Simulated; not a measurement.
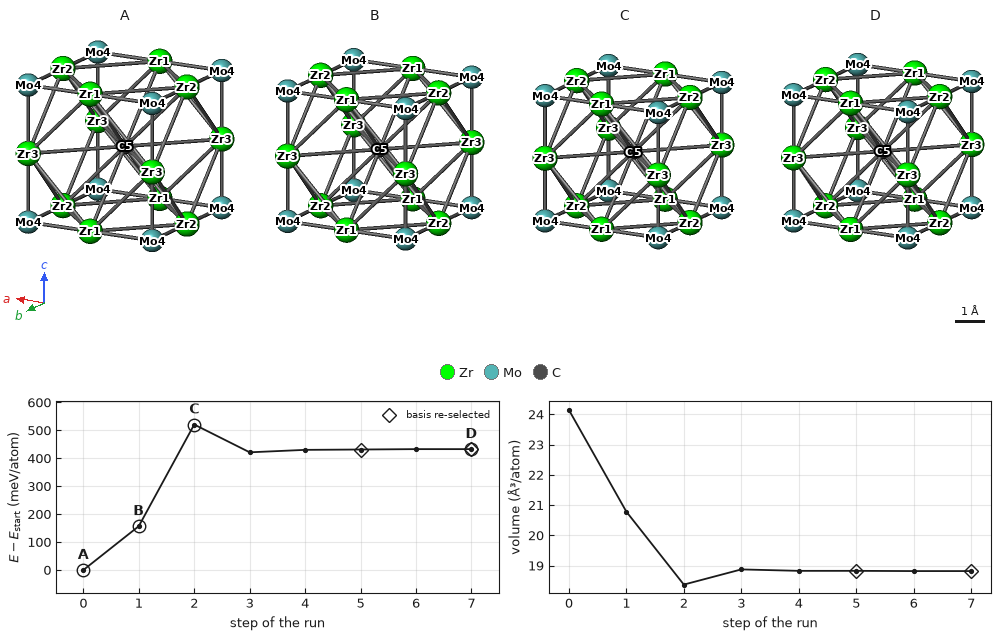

Frames of a relaxation of crystalline Zr3MoC (a generated structure, set up in Pm-3m), marked on the history of the run. A ball-and-stick model of the cell of the calculation, seen from a free direction.

The run lets cell and atoms move.

Method: Kohn-Sham DFT of a periodic cell, PBE, built-in PAW.

Input file:
```yaml
crystal:
  lattice:
    - [4.94251, 0.0, 0.0]
    - [0.0, 4.94251, 0.0]
    - [0.0, 0.0, 4.94251]
  atoms:
    - { symbol: Zr, position: [0.5, 0.0, 0.0] }
    - { symbol: Zr, position: [0.0, 0.5, 0.0] }
    - { symbol: Zr, position: [0.0, 0.0, 0.5] }
    - { symbol: Mo, position: [0.0, 0.0, 0.0] }
    - { symbol: C, position: [0.5, 0.5, 0.5] }
hamiltonian:
  xc: pbe
  pseudopotentials: { kind: paw }
kpoints:
  mp_grid: { grid: [5, 5, 5] }
scf:
  occupations: { method: fermi_dirac, width: 0.05 }
output:
  forces: true
  stress: true
  eigenvalues: true
relax:
  f_tol: 0.01
  max_steps: 40
  cell: { stress_tol: 0.05, p_target: 30.0 }
```

Run as
```bash
dft run input.yaml --threads 2 --pin off --max-ram 5632MiB --backend cpu --events-out ev --progress --plain --runs-dir out
```

Question: Describe the path.

Answer: After 5 accepted moves (7 points after the start) the energy has risen by 433 meV per atom. With the target pressure of 30 GPa, the enthalpy E + pV changes by −564 meV per atom. All forces vanish by symmetry, so only the cell relaxes. Pressure: 0.78 GPa at the start and 30.00 GPa at the end. At 2 points the geometry stayed and the basis and grid were re-selected for the new cell (energy shift of 1.2 meV per atom at most each time). No atom moves by more than 0.005 Å relative to the cell. Cell: a = b = c 4.943 → 4.549 Å (−8.0 %). Volume −22.1 %. Near-neighbour distances that change, for instance: Zr1–Zr2 3.495 → 3.216 Å, Zr1–C5 3.495 → 3.216 Å, Zr1–Mo4 2.471 → 2.274 Å. The space group stays Pm-3m (No. 221). Cost: 9 s on 2 threads of AMD EPYC 7R43 64-Core Processor (Zen 3), on a shared host, peak memory 0.47 GiB. From step 0 to 1: volume −13.9 %, energy +157 meV per atom. From step 1 to 2: volume −11.6 %, energy +364 meV per atom. From step 2 to 7: volume +2.4 %, energy −88.1 meV per atom.

```tsv
step	E − E(0), meV/atom	pressure, GPa	volume, Å³/atom	note
0	0.00	0.78	24.148	
1	157.09	15.79	20.785	
2	521.10	34.23	18.375	
3	421.56	29.57	18.877	
4	430.35	29.99	18.830	
5	431.59	29.93	18.830	same geometry, new basis
6	432.98	30.00	18.822	
7	432.98	30.00	18.822	same geometry, new basis
```
